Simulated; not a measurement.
# CH$_{3}$AlBrF: what the fields show

The calculation's input:

```
crystal:
  periodic: [false, false, false]
  atoms:
    - {symbol: C, position_ang: [-0.720499, -0.015461, 0.742464]}
    - {symbol: Al, position_ang: [-0.113851, -1.448725, -0.436416]}
    - {symbol: Br, position_ang: [0.630633, 1.097686, -0.245606]}
    - {symbol: F, position_ang: [-1.006814, -1.717365, -1.819998]}
    - {symbol: H, position_ang: [1.090557, -2.405074, -0.107488]}
    - {symbol: H, position_ang: [-1.687394, 0.475670, 0.577107]}
    - {symbol: H, position_ang: [-0.426702, 0.031980, 1.798205]}
basis:
  gaussian: {orbitals: def2-TZVPD}
hamiltonian: {xc: {name: PBE0}}
output: {forces: true, orbitals: {seedname: orbitals}}
```

Command:

```sh
dft run input.yaml --threads 2 --pin off --max-ram 4350MiB --events-out events.jsonl --progress --plain --runs-dir runs
```

Geometry: PBE0-D3(BJ)/def2-SVP.

Level of theory: isolated molecule in a Gaussian basis; Kohn-Sham density functional theory, functional PBE0.

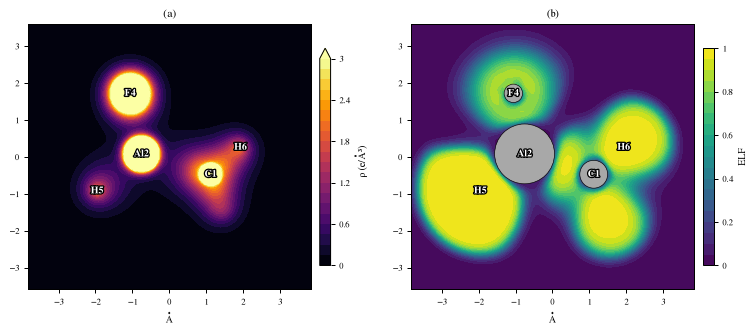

Figure 1. (a) total electron density; (b) ELF on the plane of atoms C1, Al2 and F4. Grey discs cover the atomic cores in the ELF map.

Read the bonding off the picture.

Answer.
- The section cuts through C, Al, F and H sites.
- Al–F (1.67 Å): ρ is about 0.88 e/Å³ halfway; the ELF peaks at about 0.85 in the valence shell of F, 0.5 Å from its nucleus, and is about 0.40 at the midpoint.
- C–Al (1.95 Å): the density is about 0.72 e/Å³ at the midpoint; the ELF peaks at about 0.95 between the atoms; a shared but strongly polarised pair.
- C–H (1.10 Å): ρ at the midpoint is about 2 e/Å³; the ELF climbs to about 1 towards the hydrogen, as it does in any bond to H: a covalent bond by its length.
- Al–H (1.57 Å): ρ is about 0.58 e/Å³ halfway; the ELF climbs to about 1 towards the hydrogen.
- The ELF also peaks beside F4, away from the bonds: lone-pair regions.

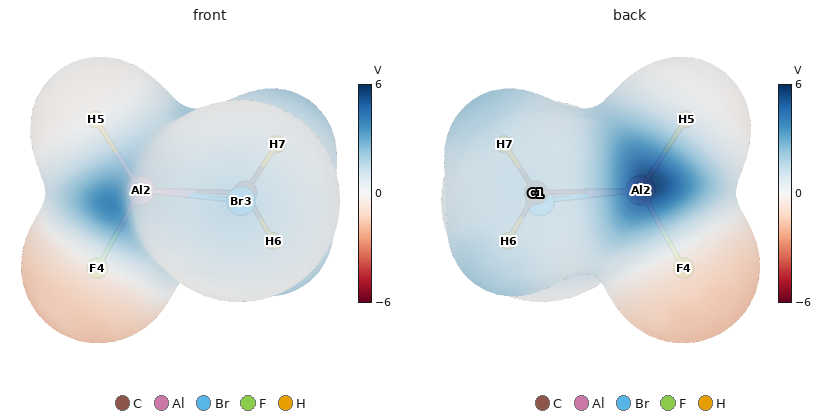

Figure 2. The molecular electrostatic potential painted on the density surface at 0.004 e/bohr³, seen from the front and from behind; red is negative and blue positive.

Which sites attract a positive test charge, and which a negative one?

Answer. A positive charge is drawn to the negative regions and a negative charge to the positive ones. The most negative region (about −1.6 V) lies over F4, the most positive (about +5.3 V) over Al2.

How polar is the molecule by this calculation?

Answer. Its dipole moment is 2.47 D.

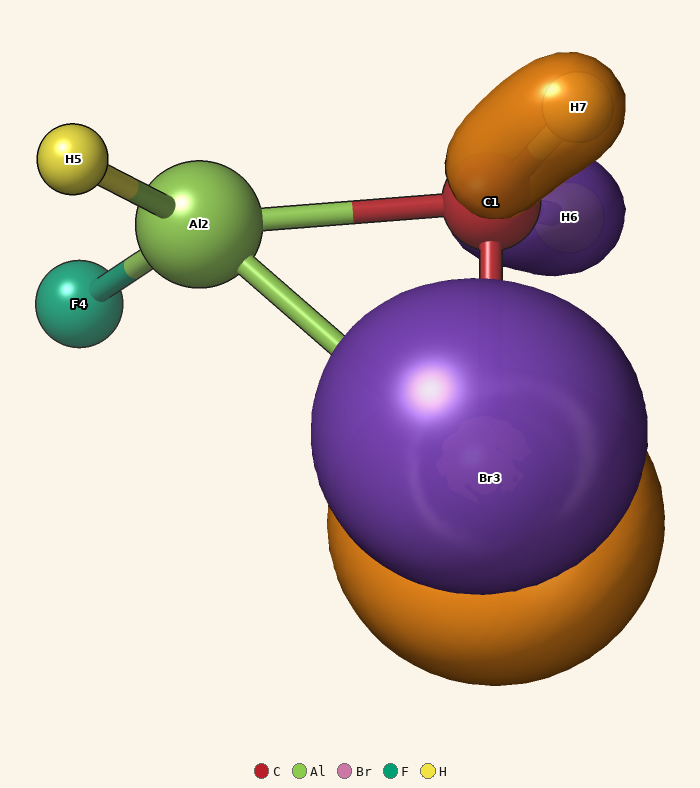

Figure 3. The HOMO−1 at ±0.15 Å⁻³ᐟ² (orange and purple are the two phases), seen from one side.

Where does this orbital lie, and at what energy?

Answer. Its weight (Hirshfeld) is mainly on Br3 (about 85 %) and C1 (about 5 %); largely a lone pair of Br3. Its energy is −8.78 eV.

The run behind this (7 atoms in its input) took 9.6 s of wall time on 2 threads of Intel Xeon Platinum 8259CL (Skylake/Cascade Lake). The host was shared, so the time is rough. The program was a development build.
